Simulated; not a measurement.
# Geometry relaxation of C$_{2}$H$_{4}$O$_{2}$

- system: C$_{2}$H$_{4}$O$_{2}$, SMILES CC(=O)O
- method: r2SCAN/def2-SVP, RKS

The geometry comes from this level: PBE0-D4/def2-TZVP. Figures and captions count atoms from 1; the log counts them from 0 in places.

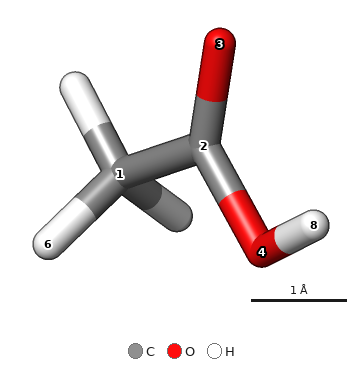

The starting structure (stick view, seen at a tilt; atoms are numbered from 1 in the order of the input).

### Input
```yaml
basis:
  gaussian: {orbitals: def2-SVP}
crystal:
  periodic: [false, false, false]
  atoms:
    - {symbol: C, position_ang: [-0.014500, 0.930100, -0.238800]}
    - {symbol: C, position_ang: [0.292500, -0.474400, 0.172400]}
    - {symbol: O, position_ang: [1.373300, -0.900900, 0.472400]}
    - {symbol: O, position_ang: [-0.812400, -1.243900, 0.171800]}
    - {symbol: H, position_ang: [-0.453400, 0.934500, -1.238300]}
    - {symbol: H, position_ang: [-0.751800, 1.361000, 0.441100]}
    - {symbol: H, position_ang: [0.897000, 1.521400, -0.227000]}
    - {symbol: H, position_ang: [-0.530700, -2.127900, 0.446200]}
hamiltonian: {xc: {name: r2SCAN}}
relax: {}
```

Run as:
```bash
dft run molecule.yaml --threads 1 --pin off --max-ram 3480MiB --events-out events.jsonl --progress --plain --runs-dir runs
```

### The program's output
```
The last accepted step is kept in runs//last_step.txt (removed where the run ends without a failure and the disk answers)
Functional definition: r2SCAN
  name "r2SCAN"
  parameter k0 = 0.174
  parameter k1 = 0.065
  parameter a1 = 4.9479
  exchange = r2scan_x(k0 = k0, k1 = k1, a1 = a1)
  correlation = r2scan_c
834 factors; their error is unknown
mean field evaluation 1: about -6218.8489 eV, gradient 6.0e1 eV
mean field evaluation 2: about -6211.4809 eV, gradient 8.6e1 eV
mean field evaluation 4: about -6225.7968 eV, gradient 4.2e0 eV
mean field evaluation 8: about -6225.7970 eV, gradient 2.2e-1 eV
mean field -6225.79714535 eV, -228.7938250946 hartree, gradient 4.7e-5 eV, S^2 0.000000; 0 other end points of the search recorded, 0 dependent functions left out
the calculation of the forces begins
reference -6225.79715235 eV, -228.7938253518 hartree; 16, 16 occupied and 60, 60 virtual orbitals, 834 factors
relax step   1: F+E_penalty+E_count = -6225.79714535 eV  Δ(F+E_penalty+E_count) = +0.000e0 eV  max|allowed force component| = 6.047e-1 eV/Å  Δτ_max = 0.0000 Å  (26 SCF iters, accepted)
these checks for a lower state are left out or cut short: starts, cluster_reference, orbital_swaps, neighbouring_geometries, increment
834 factors; their error is unknown
mean field evaluation 16: about -6225.8355 eV, gradient 7.9e-1 eV
mean field -6225.80554571 eV, -228.7941338024 hartree, gradient 1.2e-5 eV, S^2 0.000000; 0 other end points of the search recorded, 0 dependent functions left out
the calculation of the forces begins
reference -6225.80555273 eV, -228.7941340604 hartree; 16, 16 occupied and 60, 60 virtual orbitals, 834 factors
relax step   2: F+E_penalty+E_count = -6225.80554571 eV  Δ(F+E_penalty+E_count) = -8.400e-3 eV  max|allowed force component| = 1.410e-1 eV/Å  Δτ_max = 0.0094 Å  (32 SCF iters, accepted)
these checks for a lower state are left out or cut short: starts, cluster_reference, orbital_swaps, neighbouring_geometries, increment
834 factors; their error is unknown
mean field -6225.80618759 eV, -228.7941573908 hartree, gradient 1.2e-5 eV, S^2 0.000000; 0 other end points of the search recorded, 0 dependent functions left out
the calculation of the forces begins
reference -6225.80619462 eV, -228.7941576491 hartree; 16, 16 occupied and 60, 60 virtual orbitals, 834 factors
relax step   3: F+E_penalty+E_count = -6225.80618759 eV  Δ(F+E_penalty+E_count) = -6.419e-4 eV  max|allowed force component| = 3.901e-2 eV/Å  Δτ_max = 0.0037 Å  (31 SCF iters, accepted)
these checks for a lower state are left out or cut short: starts, cluster_reference, orbital_swaps, neighbouring_geometries, increment
834 factors; their error is unknown
mean field evaluation 32: about -6225.8062 eV, gradient 2.7e-5 eV
mean field -6225.80621657 eV, -228.7941584558 hartree, gradient 1.7e-5 eV, S^2 0.000000; 0 other end points of the search recorded, 0 dependent functions left out
the calculation of the forces begins
reference -6225.80622360 eV, -228.7941587142 hartree; 16, 16 occupied and 60, 60 virtual orbitals, 834 factors
relax step   4: F+E_penalty+E_count = -6225.80621657 eV  Δ(F+E_penalty+E_count) = -2.898e-5 eV  max|allowed force component| = 1.552e-2 eV/Å  Δτ_max = 0.0008 Å  (22 SCF iters, accepted)
these checks for a lower state are left out or cut short: starts, cluster_reference, orbital_swaps, neighbouring_geometries, increment
834 factors; their error is unknown
mean field -6225.80622152 eV, -228.7941586380 hartree, gradient 1.2e-5 eV, S^2 0.000000; 0 other end points of the search recorded, 0 dependent functions left out
the calculation of the forces begins
reference -6225.80622855 eV, -228.7941588963 hartree; 16, 16 occupied and 60, 60 virtual orbitals, 834 factors
relax step   5: F+E_penalty+E_count = -6225.80622152 eV  Δ(F+E_penalty+E_count) = -4.957e-6 eV  max|allowed force component| = 1.797e-2 eV/Å  Δτ_max = 0.0014 Å  (24 SCF iters, accepted)
these checks for a lower state are left out or cut short: starts, cluster_reference, orbital_swaps, neighbouring_geometries, increment
834 factors; their error is unknown
mean field -6225.80622888 eV, -228.7941589083 hartree, gradient 2.5e-5 eV, S^2 0.000000; 0 other end points of the search recorded, 0 dependent functions left out
the calculation of the forces begins
reference -6225.80623591 eV, -228.7941591666 hartree; 16, 16 occupied and 60, 60 virtual orbitals, 834 factors
relax step   6: F+E_penalty+E_count = -6225.80622888 eV  Δ(F+E_penalty+E_count) = -7.356e-6 eV  max|allowed force component| = 3.313e-4 eV/Å  Δτ_max = 0.0008 Å  (22 SCF iters, accepted)
834 factors; their error is unknown
mean field evaluation 64: about -6225.8062 eV, gradient 5.0e-5 eV
```

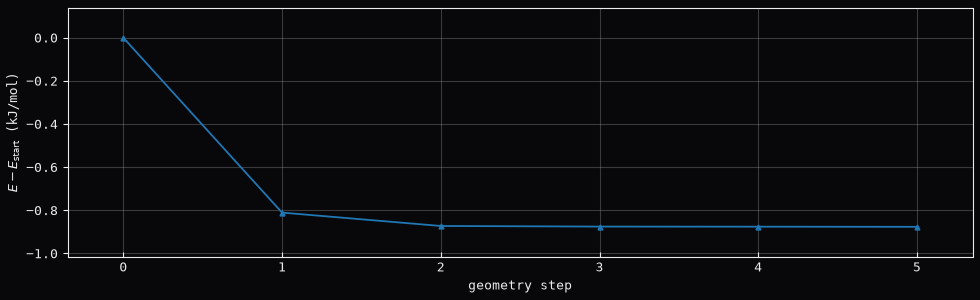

Progress of the relaxation, step by step (the first geometry is step 0 here and step 1 in the log). O3 moves most after the best rigid fit: 0.012 Å. By element the largest moves are O 0.012 Å, H 0.012 Å, C 0.005 Å. Among the contacts that change: C1–H5 1.092 → 1.101 Å, C2–O3 1.200 → 1.207 Å, C2–O4 1.346 → 1.353 Å, C1–C2 1.495 → 1.501 Å. After 5 geometry steps the energy has fallen by 0.88 kJ/mol. Largest force component: 0.6 eV/Å at the start, 0.00033 eV/Å at the end. (Atoms are counted from 1 in the order of the input.)

```
mean field -6225.80622888 eV, -228.7941589083 hartree, gradient 2.5e-5 eV, S^2 0.000000; 1 other end points of the search recorded, 0 dependent functions left out
the calculation of the forces begins
reference -6225.80623591 eV, -228.7941591666 hartree; 16, 16 occupied and 60, 60 virtual orbitals, 834 factors
Total energy: -6225.80623591 eV, -228.7941591666 hartree
Atom 0 at    -0.013429     0.932364    -0.239179 Å, force    -0.000034    -0.000331     0.000026 eV/Å
Atom 1 at     0.295327    -0.477703     0.173756 Å, force    -0.000015     0.000201    -0.000114 eV/Å
Atom 2 at     1.380343    -0.910428     0.476157 Å, force    -0.000010    -0.000015     0.000019 eV/Å
Atom 3 at    -0.818095    -1.245844     0.171253 Å, force     0.000013     0.000091    -0.000150 eV/Å
Atom 4 at    -0.459330     0.937470    -1.245317 Å, force    -0.000064     0.000089    -0.000064 eV/Å
Atom 5 at    -0.759368     1.366500     0.443655 Å, force    -0.000076    -0.000086     0.000079 eV/Å
Atom 6 at     0.904189     1.530837    -0.228205 Å, force     0.000130    -0.000060     0.000048 eV/Å
Atom 7 at    -0.529637    -2.133298     0.447681 Å, force     0.000058     0.000110     0.000156 eV/Å
Dipole moment:    -0.326907     0.081383    -0.078735 e Å
```

### Trajectory as extended XYZ (Å, eV, eV/Å), 6 frames, from step=1 to step=6
```
8
Properties=species:S:1:pos:R:3:forces:R:3 step=1 energy=-6225.79714
C    -0.0145    0.9301   -0.2388    0.0141  -0.1163   0.0311
C     0.2925   -0.4744    0.1724   -0.2409   0.1422  -0.0793
O     1.3733   -0.9009    0.4724    0.6047  -0.2318   0.1663
O    -0.8124   -1.2439    0.1718   -0.3871   0.1225  -0.0997
H    -0.4534    0.9345   -1.2383   -0.1434   0.0166  -0.2695
H    -0.7518    1.3610    0.4411   -0.2223   0.1283   0.1690
H     0.8970    1.5214   -0.2270    0.2671   0.1754   0.0028
H    -0.5307   -2.1279    0.4462    0.1078  -0.2368   0.0793
8
Properties=species:S:1:pos:R:3:forces:R:3 step=2 energy=-6225.80555
C    -0.0143    0.9316   -0.2391    0.0154  -0.0232   0.0080
C     0.2946   -0.4767    0.1733    0.0423   0.0038   0.0075
O     1.3802   -0.9068    0.4751    0.0695  -0.0302   0.0197
O    -0.8153   -1.2452    0.1716   -0.1410   0.0285  -0.0325
H    -0.4578    0.9371   -1.2436   -0.0391   0.0029  -0.0720
H    -0.7576    1.3653    0.4429   -0.0602   0.0326   0.0456
H     0.9023    1.5273   -0.2275    0.0658   0.0484  -0.0006
H    -0.5321   -2.1327    0.4473    0.0472  -0.0629   0.0243
8
Properties=species:S:1:pos:R:3:forces:R:3 step=3 energy=-6225.80619
C    -0.0136    0.9323   -0.2392   -0.0014   0.0058  -0.0009
C     0.2953   -0.4777    0.1738    0.0390  -0.0008   0.0046
O     1.3811   -0.9092    0.4759   -0.0125   0.0003  -0.0014
O    -0.8170   -1.2459    0.1715   -0.0379  -0.0077  -0.0041
H    -0.4593    0.9377   -1.2455    0.0003  -0.0007   0.0021
H    -0.7594    1.3667    0.4437    0.0009  -0.0012  -0.0014
H     0.9043    1.5304   -0.2280   -0.0031  -0.0009  -0.0003
H    -0.5314   -2.1343    0.4476    0.0147   0.0052   0.0013
8
Properties=species:S:1:pos:R:3:forces:R:3 step=4 energy=-6225.80622
C    -0.0135    0.9323   -0.2392   -0.0010   0.0014  -0.0023
C     0.2955   -0.4779    0.1735    0.0155   0.0050   0.0068
O     1.3810   -0.9098    0.4760   -0.0086  -0.0013  -0.0030
O    -0.8176   -1.2459    0.1714   -0.0142  -0.0055  -0.0025
H    -0.4593    0.9378   -1.2455    0.0015  -0.0003   0.0031
H    -0.7596    1.3665    0.4436    0.0026  -0.0024  -0.0017
H     0.9043    1.5308   -0.2280   -0.0030  -0.0016  -0.0003
H    -0.5308   -2.1339    0.4479    0.0072   0.0048  -0.0001
8
Properties=species:S:1:pos:R:3:forces:R:3 step=5 energy=-6225.80622
C    -0.0134    0.9324   -0.2392   -0.0008  -0.0011   0.0059
C     0.2954   -0.4776    0.1745   -0.0055   0.0007  -0.0180
O     1.3805   -0.9105    0.4762   -0.0004  -0.0007   0.0058
O    -0.8182   -1.2458    0.1712    0.0068   0.0011   0.0052
H    -0.4595    0.9372   -1.2453    0.0010  -0.0017   0.0014
H    -0.7593    1.3666    0.4437    0.0007   0.0012  -0.0008
H     0.9042    1.5309   -0.2285   -0.0005  -0.0003   0.0005
H    -0.5297   -2.1334    0.4472   -0.0012   0.0008   0.0000
8
Properties=species:S:1:pos:R:3:forces:R:3 step=6 energy=-6225.80623
C    -0.0134    0.9324   -0.2392    0.0000  -0.0003   0.0000
C     0.2953   -0.4777    0.1738    0.0000   0.0002  -0.0001
O     1.3803   -0.9104    0.4762    0.0000   0.0000   0.0000
O    -0.8181   -1.2458    0.1713    0.0000   0.0001  -0.0001
H    -0.4593    0.9375   -1.2453   -0.0001   0.0001  -0.0001
H    -0.7594    1.3665    0.4437   -0.0001  -0.0001   0.0001
H     0.9042    1.5308   -0.2282    0.0001  -0.0001   0.0000
H    -0.5296   -2.1333    0.4477    0.0001   0.0001   0.0002
```

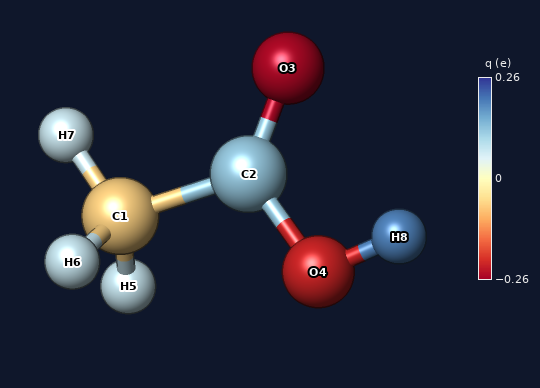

Mulliken charges, as the colour of each atom (ball-and-stick view, seen at a tilt; atoms are numbered from 1 in the order of the input). By element: C −0.07 to +0.12, O −0.25 to −0.22 and H +0.07 to +0.19 e.

### Summary

```csv
quantity,value
outcome,converged
total energy,−228.794159 hartree
basis functions,76
largest force,0.000 eV/Å
SCF solution under orbital rotations,stable
dipole moment,1.66 D
hardware,"1 thread of Arm Neoverse V1, 24 GiB of memory available, shared host"
wall time,23 s
peak memory,0.14 GiB
```
